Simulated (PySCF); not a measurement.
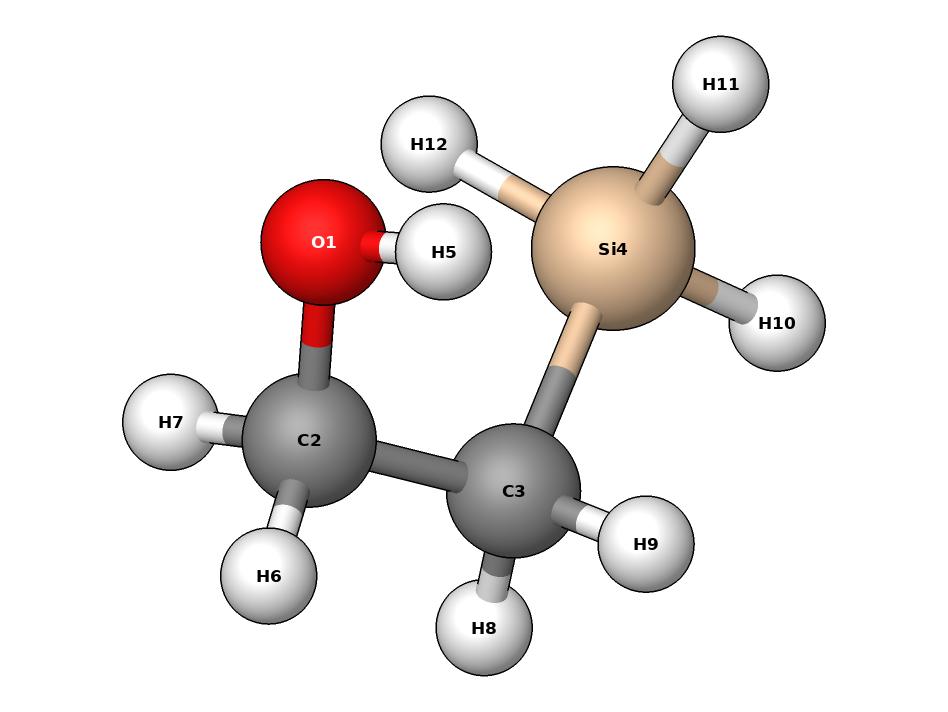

Every bond is drawn as one stick. The computed structure is the end point of a PBE0-D3(BJ)/def2-SVP optimisation. No frequency run is at hand to confirm it as a minimum. Computed with PBE0/pcSseg-1 (PySCF 2.14.0).

List the Mayer bond orders of O1–C2, O1–H5, C2–C3, C2–H6, C2–H7, C3–Si4, C3–H8, C3–H9, Si4–H10, Si4–H11, Si4–H12.

```json
{"bond": "O1–C2", "Mayer order": "0.95", "length (Å)": "1.405"}
{"bond": "O1–H5", "Mayer order": "0.95", "length (Å)": "0.963"}
{"bond": "C2–C3", "Mayer order": "1.03", "length (Å)": "1.524"}
{"bond": "C2–H6", "Mayer order": "0.95", "length (Å)": "1.108"}
{"bond": "C2–H7", "Mayer order": "0.95", "length (Å)": "1.102"}
{"bond": "C3–Si4", "Mayer order": "0.90", "length (Å)": "1.895"}
{"bond": "C3–H8", "Mayer order": "0.94", "length (Å)": "1.103"}
{"bond": "C3–H9", "Mayer order": "0.94", "length (Å)": "1.106"}
{"bond": "Si4–H10", "Mayer order": "0.94", "length (Å)": "1.497"}
{"bond": "Si4–H11", "Mayer order": "0.94", "length (Å)": "1.494"}
{"bond": "Si4–H12", "Mayer order": "0.94", "length (Å)": "1.494"}
```

The PBE0/pcSseg-1 NMR shielding run behind this (12 atoms in its input) took 7.4 s (wall time) on one thread (processor not recorded).
